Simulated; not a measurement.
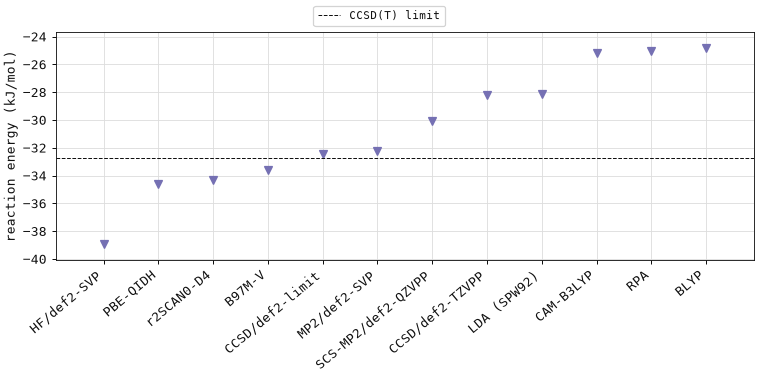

Electronic reaction energy of AlNH₃OF ([NH2][Al]([OH])[F]) + HCl (Cl) → AlNH₂ClF ([NH2][Al]([F])[Cl]) + H₂O (O) (SMILES in brackets) at several levels (functionals in def2-TZVPP unless a basis is named), isolated molecules at PBE0-D4 triple-zeta geometries, minima by their frequencies, no zero-point or thermal terms. The line is frozen-core CCSD(T) at the basis limit (MP2 extrapolated from triple and quadruple zeta, plus CCSD(T) less MP2 in a smaller set). PBE-QIDH and RPA hold a correlation term that converges slowly with the basis, so part of the distance to the limit is basis error. No dispersion term is added to PBE-QIDH, CAM-B3LYP and BLYP. The distance of HF/def2-SVP, MP2/def2-SVP, SCS-MP2/def2-QZVPP and CCSD/def2-TZVPP to the limit includes basis error. The limit lies 4.2 kJ/mol from CCSD(T)/def2-TZVPP, so the line itself is uncertain by a part of that.

**What range do the values span, the line included?**

From −39.0 kJ/mol (HF/def2-SVP) to −24.8 kJ/mol (BLYP).

**What do zero-point energy and temperature add?**

Zero-point change 7.4 kJ/mol; at 298.15 K and 1 bar the CCSD(T) limit plus thermal terms gives an enthalpy of reaction of −25.2 and a free energy of −26.6 kJ/mol (harmonic PBE0-D4 modes, ideal gas).
